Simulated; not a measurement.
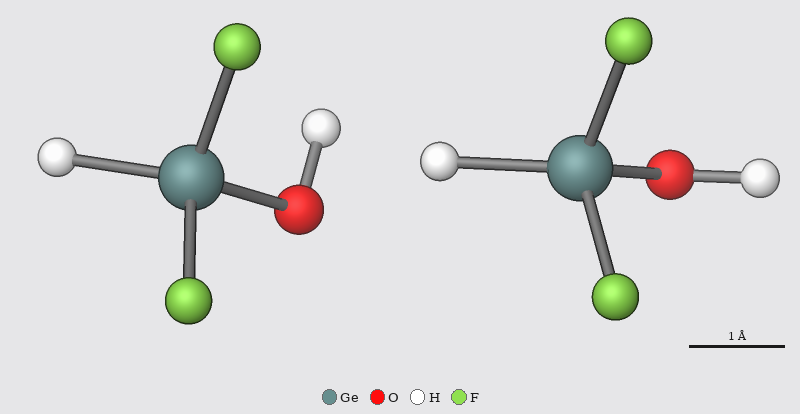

Two geometries of GeH2OF2, drawn at one scale. One is the start of a relaxation, the other its converged end. The picture is a ball-and-stick view, seen from a free direction.

The calculation used RKS PBE0/def2-SVP. (no spin polarisation; force threshold 0.02 eV/Å; at most 40 steps)

Which geometry has the lower energy?

The right one is the relaxed one. The run prepares the start of a later molecular dynamics calculation, from a guessed geometry. The atom that moves furthest after the best rigid fit is an H atom (0.77 Å). By element the largest moves are H 0.77 Å, O 0.54 Å, F 0.34 Å, Ge 0.19 Å. Some distances before and after: H–O 1.010 → 0.965 Å, F–Ge 1.680 → 1.725 Å, Ge–H 1.549 → 1.517 Å, Ge–O 1.770 → 1.743 Å. Bond angles that change, for instance: F–Ge–F 109.5° → 103.4°, Ge–O–H 109.5° → 114.1°, F–Ge–H 109.5° → 111.6°. Among other motions, groups turn about Ge–O by about 100°. Over 13 accepted moves (16 points after the start) the energy falls by 5.81 kcal/mol. Largest force component: 2.2 eV/Å at the start, 0.0035 eV/Å at the end. The line search rejected the trial steps at points 5, 9, 14 of the run, counted from 0. Cost: 29 s on 2 threads of AMD EPYC 7R43 64-Core Processor (Zen 3), with other jobs on the host, peak memory 0.18 GiB.
